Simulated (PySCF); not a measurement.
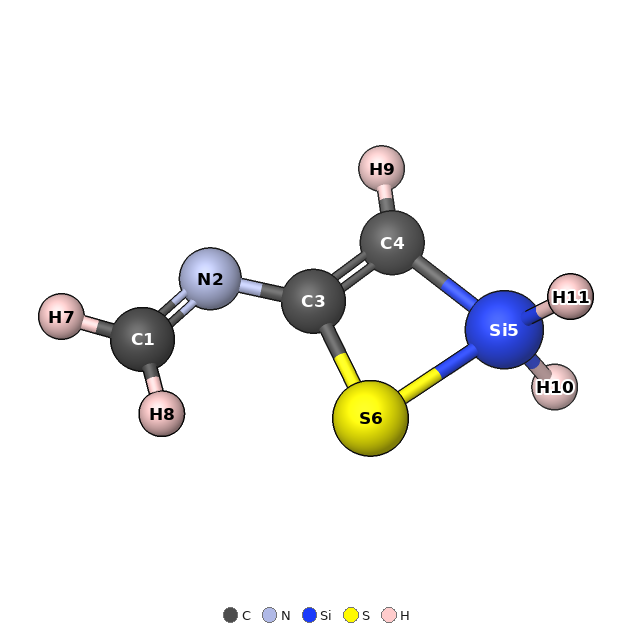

The geometry was computed by an optimisation with GFN2-xTB. No frequency run is at hand to confirm it as a minimum. Electric field gradients from the ground-state density, PBE0/pcSseg-1 (PySCF 2.14.0), non-relativistic apart from any core potentials.

Give the largest field-gradient component, the quadrupole coupling constant and the asymmetry for 14N at N2 (Q = 20.44 mb), 33S at S6 (Q = −67.81 mb), 2H at H7 (Q = 2.86 mb), 2H at H8 (Q = 2.86 mb).

```csv
atom,V_zz (a.u.),e²qQ/h (MHz),η
N2,−1.108,−5.32,0.39
S6,−2.170,34.6,0.85
H7,0.324,0.218,0.02
H8,0.295,0.198,0.06
```

The geometry is semi-empirical. Around Si such bond lengths and angles can be off by a tenth of an ångström or more and by several degrees, and values that hang on the shape move with them.

The PBE0/pcSseg-1 NMR shielding run behind this (11 atoms in its input) took 30 s (wall time) on one thread of Arm Neoverse N1, with a peak memory of 0.69 GiB. The host was shared with other jobs.
